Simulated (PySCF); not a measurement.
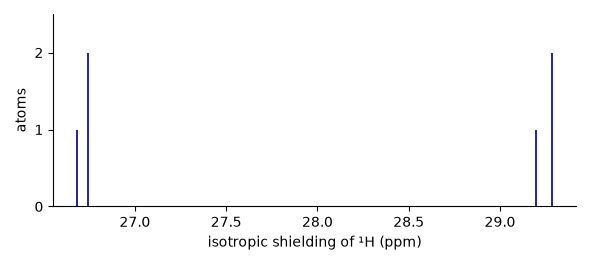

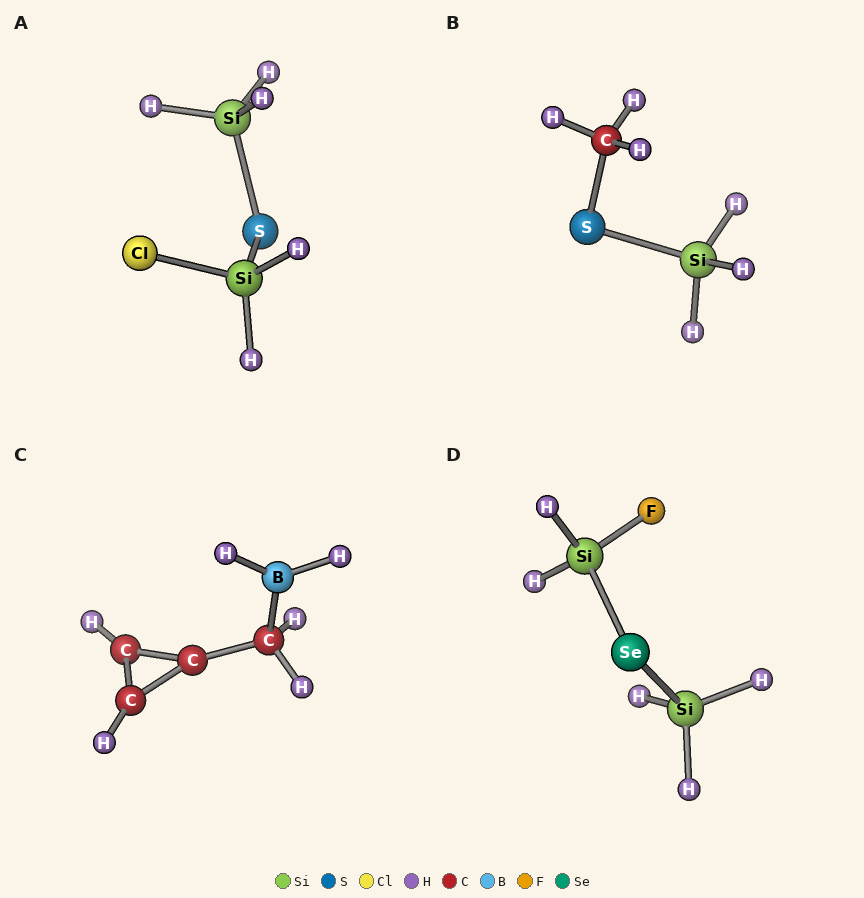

The sticks are computed shieldings of one of the molecules, for one fixed geometry (PBE0-D3(BJ)/def2-SVP) with near-equal lines merged to their mean. Low shielding means a high chemical shift. Method: GIAO mPW1PW91/pcSseg-2 NMR shielding, non-relativistic, gas phase (PySCF 2.14.0).

Match the spectrum to a structure.

B, `CS[SiH3]`. Its 6 H atoms give lines at 26.68, 26.74 (2 atoms), 29.20, 29.29 (2 atoms) ppm.

Timing: 4 timed runs behind this (mPW1PW91/pcSseg-2 NMR shielding; inputs of 9 to 11 atoms) took 10 to 25 s of wall time each, on one thread (processor not recorded).
